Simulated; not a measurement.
# ZrTi5N6: a closer look at a trial structure

The task, for ZrTi5N6: get its elastic tensor and repeat the electronic structure at other levels of theory.

Computed with an electronic-structure code (DFT PBE, scalar-relativistic, plane waves, PAW, unless a step names another level, unless a step's input says otherwise).

## 1. The structure to begin with

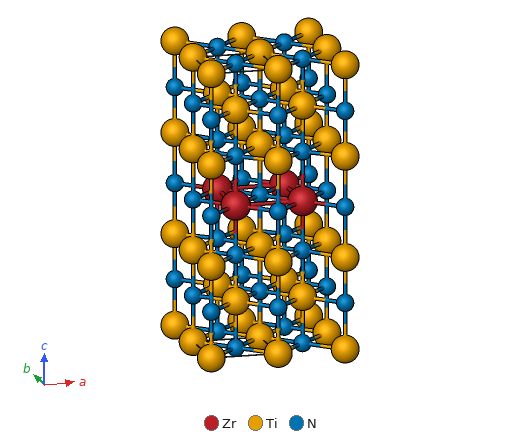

The starting structure, seen slightly off an axis (zirconium red, titanium amber, nitrogen blue). 2×2×1 cells are drawn. Atoms on the faces are drawn again on the opposite ones.

Structure file:

```cif
data_structure
_symmetry_space_group_name_H-M 'P 1'
_symmetry_Int_Tables_number 1
_cell_length_a 3.0598
_cell_length_b 3.0598
_cell_length_c 12.9372
_cell_angle_alpha 90.000
_cell_angle_beta 90.000
_cell_angle_gamma 90.000
_cell_volume 121.12
loop_
_atom_site_label
_atom_site_type_symbol
_atom_site_fract_x
_atom_site_fract_y
_atom_site_fract_z
_atom_site_occupancy
Zr1 Zr 0.50000 0.50000 0.50000 1
Ti1 Ti 0.00000 0.00000 0.67798 1
Ti2 Ti 0.00000 0.00000 0.32202 1
Ti3 Ti 0.50000 0.50000 0.16366 1
Ti4 Ti 0.00000 0.00000 0.00000 1
Ti5 Ti 0.50000 0.50000 0.83634 1
N1 N 0.00000 0.00000 0.83777 1
N2 N 0.50000 0.50000 0.67393 1
N3 N 0.00000 0.00000 0.50000 1
N4 N 0.50000 0.50000 0.32607 1
N5 N 0.00000 0.00000 0.16223 1
N6 N 0.50000 0.50000 0.00000 1
```

It is the end of an earlier relaxation with the same method, from a generated guess; it needn't be the stable form of this composition. At a tolerance of 0.05 Å it has space group P4/mmm (No. 123); it has 10.09 Å³/atom, an uncorrected energy of -1.68 eV/atom over the elements and, on its mesh, gap none (metal).

## 2. Strained cells: the elastic tensor

The input, input.yaml:

```yaml
crystal:
  lattice:
    - [3.0612236116, 0.0, 0.0]
    - [0.0, 3.0612236116, 0.0]
    - [0.0, 0.0, 12.9408233186]
  atoms:
    - { symbol: Zr, position: [0.5, 0.5, 0.5] }
    - { symbol: Ti, position: [0.0, 0.0, 0.6777266933] }
    - { symbol: Ti, position: [0.0, 0.0, 0.3222733067] }
    - { symbol: Ti, position: [0.5, 0.5, 0.1635397156] }
    - { symbol: Ti, position: [0.0, 0.0, 0.0] }
    - { symbol: Ti, position: [0.5, 0.5, 0.8364602844] }
    - { symbol: "N", position: [0.0, 0.0, 0.8376580244] }
    - { symbol: "N", position: [0.5, 0.5, 0.6739736436] }
    - { symbol: "N", position: [0.0, 0.0, 0.5] }
    - { symbol: "N", position: [0.5, 0.5, 0.3260263564] }
    - { symbol: "N", position: [0.0, 0.0, 0.1623419756] }
    - { symbol: "N", position: [0.5, 0.5, 0.0] }
basis:
  ecutwfc: 420
kpoints:
  mp_grid: { grid: [12, 12, 4] }
hamiltonian:
  xc: pbe
scf:
  occupations: { method: fermi_dirac, width: 0.15 }
output:
  forces: true
  stress: true
  eigenvalues: true
elastic:
  mode: relaxed_ion
  amplitude: 0.005
  stencil: two_point
```

On the command line:

```
> dft run input.yaml --threads 1 --pin off --max-ram 2560MiB --backend cpu --events-out ev --progress --plain --runs-dir out
```

Standard output:

```text
Warning: RAYON_NUM_THREADS=1 ignored (pool sized by the plan → 1); use --threads N
band count auto-derived: 70 (N_el = 102.0; filled up to band 51; 63 by the electrons, moments and atoms)
Engine: dft, x86_64-unknown-linux-gnu
Pseudopotentials: kind: paw
Pseudopotential: Zr, paw, valence charge 12, recommended cutoff 420 eV (normal), Zr.paw
Pseudopotential: Ti, paw, valence charge 12, recommended cutoff 420 eV (normal), Ti.paw
Pseudopotential: N, paw, valence charge 5, recommended cutoff 420 eV (normal), N.paw
Functional definition: PBE
  parameter kappa = 0.804
  parameter beta = 0.06672455060314922
  exchange = pbe_x(kappa = kappa, mu = beta*pi^2/3)
  correlation = pbe_c(beta = beta)
Crystal: 12 atoms, lattice volume = 121.270 Å³
Basis set: ecut = 420 eV, 2355 PW (Γ), exchange–correlation on 48×48×180 points (8 copies of the dense FFT grid, shifted against one another)
Bands: 70, of which v1, the nominal top of the filled ones, is band 51 counted from 1 (50 counted from 0)
Symmetry: 16 space group operations
Space group: P4/mmm (ITA 123), of the structure as read, at distance tolerance 4.9e-5 Å
k-points: 84 of 576
Non-local potential: Zr, projectors of the file, l = 0: 3, l = 1: 2, l = 2: 2, l = 3: 2
Non-local potential: Ti, projectors of the file, l = 0: 3, l = 1: 2, l = 2: 3, l = 3: 1
Non-local potential: N, projectors of the file, l = 0: 2, l = 1: 2, l = 2: 1
PAW form: soft (Blöchl's): semilocal exchange-correlation on the pseudo side does not see the compensation charge
PAW one-centre angular grid: Zr, 590 points (default); XC on 64 Gauss nodes
PAW one-centre angular grid: Ti, 590 points (default); XC on 64 Gauss nodes
PAW one-centre angular grid: N, 110 points (default); XC on 64 Gauss nodes
Initial density: superposition of atomic densities (neutral atoms: chi_scale 0, normalization atom), corrected by the library's trained network
Initial wavefunctions: pseudopotential atomic-orbital guess
Functional: x = pbe(κ = 0.804, μ = 0.2195149727645171), c = pbe(β = 0.06672455060314922)
SCF iter   1: F=—  HF=-19006.553705 eV  |F-HF|=—  |Δ(HF+E_count)|=         —  Δρ=2.75e-3  dr2=1.05e-2  ethr=1.77e-3  ⟨swp⟩=4.8  Hψ=22041  notcnv=0
preconditioner: auto → Kerker (q_TF=auto, 2.651 Å⁻¹)  [metal: Δε(μ)=0.014 eV  Ē_g=8.831 eV  σ=0.150 eV  W_gap=0.02  n_scr=38 (ndim 8)  ℏωp=24.8 eV  f_vac=0.000  D(μ)=4.93/eV (n_scr^D=38)]
SCF iter   2: F=—  HF=-19006.551935 eV  |F-HF|=—  |Δ(HF+E_count)|=   1.77e-3  Δρ=1.37e-3  dr2=2.90e-3  ethr=1.03e-5  ⟨swp⟩=1.8  Hψ=6873  notcnv=0
SCF iter   3: F=—  HF=-19006.551772 eV  |F-HF|=—  |Δ(HF+E_count)|=   1.63e-4  Δρ=2.78e-4  dr2=1.51e-4  ethr=2.84e-6  ⟨swp⟩=2.1  Hψ=7435  notcnv=0
SCF iter   4: F=—  HF=-19006.551746 eV  |F-HF|=—  |Δ(HF+E_count)|=   2.52e-5  Δρ=7.46e-5  dr2=1.18e-5  ethr=1.48e-7  ⟨swp⟩=2.0  Hψ=7990  notcnv=0
SCF iter   5: F=—  HF=-19006.551737 eV  |F-HF|=—  |Δ(HF+E_count)|=   9.78e-6  Δρ=2.27e-5  dr2=7.44e-7  ethr=1.16e-8  ⟨swp⟩=2.1  Hψ=9489  notcnv=0
SCF iter   6: F=—  HF=-19006.551729 eV  |F-HF|=—  |Δ(HF+E_count)|=   8.07e-6  Δρ=4.18e-6  dr2=3.59e-8  ethr=7.29e-10  ⟨swp⟩=2.3  Hψ=7833  notcnv=0
SCF iter   7: F=—  HF=-19006.551729 eV  |F-HF|=—  |Δ(HF+E_count)|=   2.02e-9  Δρ=1.08e-6  dr2=5.46e-9  ethr=3.52e-11  ⟨swp⟩=1.7  Hψ=6866  notcnv=0
SCF iter   8: F=—  HF=-19006.551729 eV  |F-HF|=—  |Δ(HF+E_count)|=  7.28e-12  Δρ=3.40e-7  dr2=6.12e-10  ethr=5.36e-12  ⟨swp⟩=1.3  Hψ=5958  notcnv=0
SCF iter   9: F=—  HF=-19006.551729 eV  |F-HF|=—  |Δ(HF+E_count)|=  5.46e-11  Δρ=1.30e-7  dr2=1.10e-10  ethr=6.00e-13 (applied; sched 1.00e-12)  ⟨swp⟩=1.8  Hψ=6333  notcnv=0
SCF iter  10: F=—  HF=-19006.551729 eV  |F-HF|=—  |Δ(HF+E_count)|=  7.28e-12  Δρ=4.27e-8  dr2=1.05e-11  ethr=1.08e-13 (applied; sched 1.00e-12)  ⟨swp⟩=1.8  Hψ=6300  notcnv=0
SCF iter  11: F=—  HF=-19006.551729 eV  |F-HF|=—  |Δ(HF+E_count)|=  3.64e-12  Δρ=1.52e-8  dr2=3.79e-13  ethr=1.03e-14 (applied; sched 1.00e-12)  ⟨swp⟩=1.8  Hψ=6237  notcnv=0
SCF iter  12: F=-19006.551729 eV  HF=-19006.551729 eV  |F-HF|=7.28e-12  |Δ(HF+E_count)|=  3.64e-12  Δρ=3.94e-9  dr2=2.87e-14  ethr=1.00e-12  ⟨swp⟩=4.1  Hψ=16677  notcnv=0
the search or the solves at the SCF's close seem to have found levels that the self-consistency loop had missed (the run counts 1). By its estimate they hold 3.80e-12 electrons. The energies and the density leave them out; if the run goes on with those levels, later outputs use occupations computed again with them
SCF 1 converged in 12 iterations: F = -19006.551729 eV  dr2 = 2.87e-14
Crystal: 12 atoms, lattice volume = 120.663 Å³
Basis set: ecut = 420 eV, 2335 PW (Γ), exchange–correlation on 48×48×180 points (8 copies of the dense FFT grid, shifted against one another)
Symmetry: 8 space group operations
k-points: 147 of 576
Initial density: handed on by an earlier stage of this run
Initial wavefunctions: pseudopotential atomic-orbital guess (no wavefunctions were taken with the density)
iter 1 solved again at ethr=8.66e-5 eV; its pass at ethr=3.10e-3 eV (dr2=8.83e-2 eV) is discarded
SCF iter   1: F=—  HF=-19006.576640 eV  |F-HF|=—  |Δ(HF+E_count)|=         —  Δρ=1.07e-2  dr2=9.05e-2  ethr=8.66e-5  ⟨swp⟩=1.0  Hψ=50369  notcnv=0
preconditioner: auto → Kerker (q_TF=auto, 2.653 Å⁻¹)  [metal: Δε(μ)=0.010 eV  Ē_g=8.941 eV  σ=0.150 eV  W_gap=0.02  n_scr=38 (ndim 8)  ℏωp=24.8 eV  f_vac=0.000  D(μ)=4.81/eV (n_scr^D=38)]
SCF iter   2: F=—  HF=-19006.552803 eV  |F-HF|=—  |Δ(HF+E_count)|=   2.38e-2  Δρ=4.89e-3  dr2=1.96e-2  ethr=8.66e-5  ⟨swp⟩=2.4  Hψ=14442  notcnv=0
SCF iter   3: F=—  HF=-19006.546998 eV  |F-HF|=—  |Δ(HF+E_count)|=   5.81e-3  Δρ=5.28e-4  dr2=2.84e-4  ethr=1.92e-5  ⟨swp⟩=2.8  Hψ=20258  notcnv=0
SCF iter   4: F=—  HF=-19006.546996 eV  |F-HF|=—  |Δ(HF+E_count)|=   1.22e-6  Δρ=1.26e-4  dr2=1.67e-5  ethr=2.78e-7  ⟨swp⟩=2.0  Hψ=17214  notcnv=0
SCF iter   5: F=—  HF=-19006.546988 eV  |F-HF|=—  |Δ(HF+E_count)|=   8.39e-6  Δρ=2.35e-5  dr2=5.02e-7  ethr=1.64e-8  ⟨swp⟩=2.0  Hψ=16323  notcnv=0
SCF iter   6: F=—  HF=-19006.546982 eV  |F-HF|=—  |Δ(HF+E_count)|=   6.33e-6  Δρ=5.97e-6  dr2=4.24e-8  ethr=4.92e-10  ⟨swp⟩=2.0  Hψ=14322  notcnv=0
SCF iter   7: F=—  HF=-19006.546982 eV  |F-HF|=—  |Δ(HF+E_count)|=   1.09e-9  Δρ=1.36e-6  dr2=2.55e-9  ethr=4.16e-11  ⟨swp⟩=2.0  Hψ=15235  notcnv=0
SCF iter   8: F=—  HF=-19006.546982 eV  |F-HF|=—  |Δ(HF+E_count)|=  4.00e-11  Δρ=3.74e-7  dr2=5.61e-10  ethr=2.50e-12  ⟨swp⟩=2.1  Hψ=15253  notcnv=0
SCF iter   9: F=—  HF=-19006.546982 eV  |F-HF|=—  |Δ(HF+E_count)|=  3.27e-11  Δρ=1.09e-7  dr2=7.83e-11  ethr=5.50e-13 (applied; sched 1.00e-12)  ⟨swp⟩=1.4  Hψ=11179  notcnv=0
SCF iter  10: F=—  HF=-19006.546982 eV  |F-HF|=—  |Δ(HF+E_count)|=  7.28e-12  Δρ=4.46e-8  dr2=6.24e-12  ethr=7.67e-14 (applied; sched 1.00e-12)  ⟨swp⟩=1.7  Hψ=10730  notcnv=0
SCF iter  11: F=—  HF=-19006.546982 eV  |F-HF|=—  |Δ(HF+E_count)|=  3.64e-12  Δρ=1.54e-8  dr2=9.06e-13  ethr=6.12e-15 (applied; sched 1.00e-12)  ⟨swp⟩=2.1  Hψ=13804  notcnv=0
SCF iter  12: F=-19006.546982 eV  HF=-19006.546982 eV  |F-HF|=3.64e-12  |Δ(HF+E_count)|=  1.46e-11  Δρ=4.51e-9  dr2=5.86e-14  ethr=1.00e-12  ⟨swp⟩=2.7  Hψ=32193  notcnv=0
SCF 2 converged in 12 iterations: F = -19006.546982 eV  dr2 = 5.86e-14
relax step   1: F+E_penalty+E_count = -19006.54698175 eV  Δ(F+E_penalty+E_count) = +0.000e0 eV  max|allowed force component| = 3.791e-3 eV/Å  Δτ_max = 0.0000 Å  (12 SCF iters, accepted)
Initial wavefunctions: those handed on with the density
iter 1 solved again at ethr=6.45e-9 eV; its pass at ethr=3.10e-3 eV (dr2=6.58e-6 eV) is discarded
SCF iter   1: F=—  HF=-19006.546994 eV  |F-HF|=—  |Δ(HF+E_count)|=         —  Δρ=3.04e-5  dr2=6.42e-6  ethr=6.45e-9  ⟨swp⟩=1.0  Hψ=35314  notcnv=0
preconditioner: auto → Kerker (q_TF=auto, 2.653 Å⁻¹)  [metal: Δε(μ)=0.006 eV  Ē_g=8.875 eV  σ=0.150 eV  W_gap=0.01  n_scr=38 (ndim 8)  ℏωp=24.8 eV  f_vac=0.000  D(μ)=4.88/eV (n_scr^D=38)]
SCF iter   2: F=—  HF=-19006.546984 eV  |F-HF|=—  |Δ(HF+E_count)|=   1.05e-5  Δρ=1.71e-5  dr2=2.89e-6  ethr=6.29e-9  ⟨swp⟩=2.1  Hψ=16798  notcnv=0
SCF iter   3: F=—  HF=-19006.546983 eV  |F-HF|=—  |Δ(HF+E_count)|=   1.14e-7  Δρ=6.72e-6  dr2=1.32e-7  ethr=2.83e-9  ⟨swp⟩=1.0  Hψ=10290  notcnv=0
SCF iter   4: F=—  HF=-19006.546983 eV  |F-HF|=—  |Δ(HF+E_count)|=  3.89e-10  Δρ=3.55e-6  dr2=2.49e-8  ethr=1.30e-10  ⟨swp⟩=1.6  Hψ=10642  notcnv=0
SCF iter   5: F=—  HF=-19006.546984 eV  |F-HF|=—  |Δ(HF+E_count)|=   2.41e-9  Δρ=8.71e-7  dr2=1.53e-9  ethr=2.44e-11  ⟨swp⟩=1.8  Hψ=10839  notcnv=0
SCF iter   6: F=—  HF=-19006.546984 eV  |F-HF|=—  |Δ(HF+E_count)|=  2.15e-10  Δρ=2.86e-7  dr2=2.32e-10  ethr=1.50e-12  ⟨swp⟩=2.0  Hψ=13503  notcnv=0
SCF iter   7: F=—  HF=-19006.546984 eV  |F-HF|=—  |Δ(HF+E_count)|=    0.00e0  Δρ=9.59e-8  dr2=1.24e-11  ethr=2.27e-13 (applied; sched 1.00e-12)  ⟨swp⟩=1.8  Hψ=10784  notcnv=0
SCF iter   8: F=—  HF=-19006.546984 eV  |F-HF|=—  |Δ(HF+E_count)|=    0.00e0  Δρ=2.63e-8  dr2=8.06e-13  ethr=1.21e-14 (applied; sched 1.00e-12)  ⟨swp⟩=2.2  Hψ=12677  notcnv=0
SCF iter   9: F=-19006.546984 eV  HF=-19006.546984 eV  |F-HF|=0.00e0  |Δ(HF+E_count)|=    0.00e0  Δρ=6.18e-9  dr2=7.54e-14  ethr=1.00e-12  ⟨swp⟩=4.0  Hψ=29481  notcnv=0
SCF 3 converged in 9 iterations: F = -19006.546984 eV  dr2 = 7.54e-14
relax step   2: F+E_penalty+E_count = -19006.54698350 eV  Δ(F+E_penalty+E_count) = -1.748e-6 eV  max|allowed force component| = 1.473e-3 eV/Å  Δτ_max = 0.0002 Å  (9 SCF iters, accepted)
SCF iter   1: F=—  HF=-19006.547001 eV  |F-HF|=—  |Δ(HF+E_count)|=         —  Δρ=2.99e-5  dr2=9.90e-6  ethr=1.66e-8  ⟨swp⟩=8.8  Hψ=29020  notcnv=0
SCF iter   2: F=—  HF=-19006.546991 eV  |F-HF|=—  |Δ(HF+E_count)|=   9.38e-6  Δρ=1.66e-5  dr2=4.66e-6  ethr=9.71e-9  ⟨swp⟩=2.0  Hψ=18128  notcnv=0
SCF iter   3: F=—  HF=-19006.546984 eV  |F-HF|=—  |Δ(HF+E_count)|=   7.59e-6  Δρ=7.79e-6  dr2=2.09e-7  ethr=4.57e-9  ⟨swp⟩=1.0  Hψ=10290  notcnv=0
SCF iter   4: F=—  HF=-19006.546984 eV  |F-HF|=—  |Δ(HF+E_count)|=   2.06e-9  Δρ=4.02e-6  dr2=3.91e-8  ethr=2.05e-10  ⟨swp⟩=1.5  Hψ=10486  notcnv=0
SCF iter   5: F=—  HF=-19006.546984 eV  |F-HF|=—  |Δ(HF+E_count)|=   2.10e-9  Δρ=1.05e-6  dr2=1.81e-9  ethr=3.83e-11  ⟨swp⟩=1.9  Hψ=11049  notcnv=0
SCF iter   6: F=—  HF=-19006.546984 eV  |F-HF|=—  |Δ(HF+E_count)|=  3.09e-10  Δρ=2.92e-7  dr2=1.42e-10  ethr=1.78e-12  ⟨swp⟩=2.0  Hψ=13675  notcnv=0
SCF iter   7: F=—  HF=-19006.546984 eV  |F-HF|=—  |Δ(HF+E_count)|=  7.28e-12  Δρ=8.30e-8  dr2=7.32e-12  ethr=1.40e-13 (applied; sched 1.00e-12)  ⟨swp⟩=2.6  Hψ=15976  notcnv=0
SCF iter   8: F=—  HF=-19006.546984 eV  |F-HF|=—  |Δ(HF+E_count)|=    0.00e0  Δρ=1.85e-8  dr2=4.41e-13  ethr=7.18e-15 (applied; sched 1.00e-12)  ⟨swp⟩=2.3  Hψ=13483  notcnv=0
SCF iter   9: F=-19006.546984 eV  HF=-19006.546984 eV  |F-HF|=7.28e-12  |Δ(HF+E_count)|=    0.00e0  Δρ=4.87e-9  dr2=2.23e-14  ethr=1.00e-12  ⟨swp⟩=4.0  Hψ=28490  notcnv=0
SCF 4 converged in 9 iterations: F = -19006.546984 eV  dr2 = 2.23e-14
relax step   3: F+E_penalty+E_count = -19006.54698384 eV  Δ(F+E_penalty+E_count) = -3.373e-7 eV  max|allowed force component| = 3.521e-4 eV/Å  Δτ_max = 0.0001 Å  (9 SCF iters, accepted)
[... 10 lines left out ...]
relax step   4: F+E_penalty+E_count = -19006.54698386 eV  Δ(F+E_penalty+E_count) = -1.759e-8 eV  max|allowed force component| = 9.384e-5 eV/Å  Δτ_max = 0.0000 Å  (9 SCF iters, accepted)
[... 11 lines left out ...]
relax step   5: F+E_penalty+E_count = -19006.54698386 eV  Δ(F+E_penalty+E_count) = -8.149e-10 eV  max|allowed force component| = 1.374e-5 eV/Å  Δτ_max = 0.0000 Å  (10 SCF iters, accepted)
[... 39 lines left out ...]
relax step   1: F+E_penalty+E_count = -19006.54714376 eV  Δ(F+E_penalty+E_count) = +0.000e0 eV  max|allowed force component| = 3.984e-3 eV/Å  Δτ_max = 0.0000 Å  (12 SCF iters, accepted)
[... 12 lines left out ...]
relax step   2: F+E_penalty+E_count = -19006.54714594 eV  Δ(F+E_penalty+E_count) = -2.177e-6 eV  max|allowed force component| = 4.596e-4 eV/Å  Δτ_max = 0.0004 Å  (9 SCF iters, accepted)
[... 11 lines left out ...]
relax step   3: F+E_penalty+E_count = -19006.54714595 eV  Δ(F+E_penalty+E_count) = -1.449e-8 eV  max|allowed force component| = 1.314e-4 eV/Å  Δτ_max = 0.0000 Å  (10 SCF iters, accepted)
SCF iter   1: F=—  HF=-19006.547146 eV  |F-HF|=—  |Δ(HF+E_count)|=         —  Δρ=1.09e-5  dr2=5.04e-8  ethr=6.80e-11  ⟨swp⟩=9.6  Hψ=45871  notcnv=0
SCF iter   2: F=—  HF=-19006.547146 eV  |F-HF|=—  |Δ(HF+E_count)|=   4.87e-8  Δρ=4.69e-6  dr2=1.13e-8  ethr=4.94e-11  ⟨swp⟩=3.0  Hψ=24214  notcnv=0
SCF iter   3: F=—  HF=-19006.547146 eV  |F-HF|=—  |Δ(HF+E_count)|=   3.90e-9  Δρ=3.20e-6  dr2=5.27e-9  ethr=1.11e-11  ⟨swp⟩=1.0  Hψ=10290  notcnv=0
SCF iter   4: F=—  HF=-19006.547146 eV  |F-HF|=—  |Δ(HF+E_count)|=   3.46e-9  Δρ=1.15e-6  dr2=9.10e-10  ethr=5.17e-12  ⟨swp⟩=1.3  Hψ=10677  notcnv=0
SCF iter   5: F=—  HF=-19006.547146 eV  |F-HF|=—  |Δ(HF+E_count)|=  4.87e-10  Δρ=2.82e-7  dr2=8.92e-11  ethr=8.93e-13 (applied; sched 1.00e-12)  ⟨swp⟩=1.4  Hψ=10728  notcnv=0
SCF iter   6: F=—  HF=-19006.547146 eV  |F-HF|=—  |Δ(HF+E_count)|=  1.82e-11  Δρ=1.53e-7  dr2=1.99e-11  ethr=8.74e-14 (applied; sched 1.00e-12)  ⟨swp⟩=1.5  Hψ=10420  notcnv=0
SCF iter   7: F=—  HF=-19006.547146 eV  |F-HF|=—  |Δ(HF+E_count)|=  7.28e-12  Δρ=9.24e-8  dr2=4.76e-12  ethr=1.95e-14 (applied; sched 1.00e-12)  ⟨swp⟩=1.8  Hψ=10819  notcnv=0
SCF iter   8: F=—  HF=-19006.547146 eV  |F-HF|=—  |Δ(HF+E_count)|=    0.00e0  Δρ=3.89e-8  dr2=7.15e-13  ethr=4.66e-15 (applied; sched 1.00e-12)  ⟨swp⟩=1.4  Hψ=10386  notcnv=0
SCF iter   9: F=-19006.547146 eV  HF=-19006.547146 eV  |F-HF|=0.00e0  |Δ(HF+E_count)|=    0.00e0  Δρ=1.36e-8  dr2=9.31e-14  ethr=1.00e-12  ⟨swp⟩=2.9  Hψ=30734  notcnv=0
SCF 11 converged in 9 iterations: F = -19006.547146 eV  dr2 = 9.31e-14
relax step   4: F+E_penalty+E_count = -19006.54714596 eV  Δ(F+E_penalty+E_count) = -1.251e-9 eV  max|allowed force component| = 5.156e-7 eV/Å  Δτ_max = 0.0000 Å  (9 SCF iters, accepted)
iter 1 solved again at ethr=4.88e-11 eV; its pass at ethr=3.10e-3 eV (dr2=4.98e-8 eV) is discarded
SCF iter   1: F=—  HF=-19006.547146 eV  |F-HF|=—  |Δ(HF+E_count)|=         —  Δρ=1.07e-5  dr2=4.90e-8  ethr=4.88e-11  ⟨swp⟩=2.4  Hψ=42167  notcnv=0
SCF iter   2: F=—  HF=-19006.547146 eV  |F-HF|=—  |Δ(HF+E_count)|=   4.88e-8  Δρ=4.73e-6  dr2=9.65e-9  ethr=4.81e-11  ⟨swp⟩=3.0  Hψ=22705  notcnv=0
SCF iter   3: F=—  HF=-19006.547146 eV  |F-HF|=—  |Δ(HF+E_count)|=   3.92e-9  Δρ=3.23e-6  dr2=4.17e-9  ethr=9.46e-12  ⟨swp⟩=1.0  Hψ=10290  notcnv=0
SCF iter   4: F=—  HF=-19006.547146 eV  |F-HF|=—  |Δ(HF+E_count)|=   2.67e-9  Δρ=1.85e-6  dr2=1.41e-9  ethr=4.09e-12  ⟨swp⟩=1.0  Hψ=10291  notcnv=0
SCF iter   5: F=—  HF=-19006.547146 eV  |F-HF|=—  |Δ(HF+E_count)|=  6.40e-10  Δρ=1.36e-6  dr2=7.70e-10  ethr=1.38e-12  ⟨swp⟩=1.0  Hψ=10290  notcnv=0
Step cancelled. What follows is not a result of the run: it is the report of the last solve that finished, which converged after 9 SCF iterations.
Free energy (F): -19006.547146 eV
Harris-Foulkes:  -19006.547146 eV  (|F-HF|=0.00e0)
Internal energy: -19006.173326 eV  (E = F + TS)
E sigma→0 (E₀):  -19006.360236 eV
Entropy (-TS):   -0.373820 eV (-31.152 meV/atom)
Fermi energy:    16.830333 eV
--- Per-component energies (eV) ---
  E_band       = -518.514115
  E_kinetic    = 2496.001816
  E_local      = -4774.007009  (includes V_loc(G=0)·N_el)
  E_nonlocal   = 380.247883
  E_hartree    = 1848.179349
  E_xc         = -1022.015977
  E_vxc        = -1276.224004  (∫ρ·V_xc dr)
  E_paw        = -8950.112211  (= ΣΔE_a)
  E_vpaw       = -1040.892608  (= ΣTr[D̂ρ^β])
  E_aug_tail   = 0.001106  (compensation charges beyond the density's cutoff)
  E_ewald      = -8984.468282
  E_smearing   = -0.373820  (= −TS)
  E_closure    = 0.000000  (closes the sum)
  Σ components = -19006.547146   (vs F -19006.547146, Δ=0.00e0)
--- Forces (eV/Å), atoms counted from 1 ---
  atom   1  Zr     0.00000000     0.00000000     0.00000000
  atom   2  Ti     0.00000000     0.00000000     0.00000010
  atom   3  Ti     0.00000000     0.00000000    -0.00000010
  atom   4  Ti     0.00000000     0.00000000     0.00000052
  atom   5  Ti     0.00000000     0.00000000     0.00000000
  atom   6  Ti     0.00000000     0.00000000    -0.00000052
  atom   7  N      0.00000000     0.00000000     0.00000011
  atom   8  N      0.00000000     0.00000000     0.00000020
  atom   9  N      0.00000000     0.00000000     0.00000000
  atom  10  N      0.00000000     0.00000000    -0.00000020
  atom  11  N      0.00000000     0.00000000    -0.00000011
  atom  12  N     -0.00000000     0.00000000     0.00000000
  max |Σ_I F_I| component: 4.73e-30 eV/Å
End of that report.
Error: SIGTERM received: cancelled by the caller after 5 completed SCF iterations
```

Wall time 8.2 min (1 thread of Intel Xeon 6975P-C (Granite Rapids), shared host).

The run hit its time limit, so its numbers aren't used.

[end of part 1 of 2]
